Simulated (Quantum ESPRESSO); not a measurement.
# The band structure of puckered PAs, 1 layer

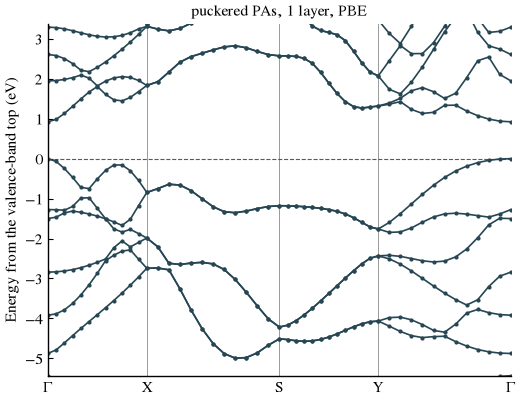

Puckered PAs, 1 layer, a = 4.697 Å and b = 3.507 Å in the plane. The bands below were calculated in Quantum ESPRESSO with the PBE functional. Dots are the computed points. Zero is the top of the valence band.

Both band edges lie at Γ on this path. The smallest gap on the path, 0.92 eV, is a vertical one to within 0.01 eV. The top valence bands (6 of them) reach down to −5.0 eV. Gaps from PBE tend to fall short of measured ones, often by a third or more. Spin–orbit coupling isn't included.

| point | highest filled (eV) | lowest empty (eV) | difference (eV) |
| --- | --- | --- | --- |
| Γ | 0.00 | 0.92 | 0.92 |
| X | −0.85 | 1.83 | 2.68 |
| S | −1.18 | 2.57 | 3.75 |
| Y | −1.76 | 1.32 | 3.08 |

Measured cost of this study's runs, whether or not they are used above (Quantum ESPRESSO's pw.x, PBE, AsP, 4 atoms, cutoff 40 Ry), all on 4 MPI ranks of Intel Xeon Platinum 8488C (Sapphire Rapids), shared host:

| run | k-mesh | wall time |
| --- | --- | --- |
| SCF | 8×8×1 | 21 s |
| bands at fixed density | – | 40 s |

Each time is that of one step. Some steps read the files of earlier runs, which need not all be listed here.

[This study's Quantum ESPRESSO runs used version 7.5.]
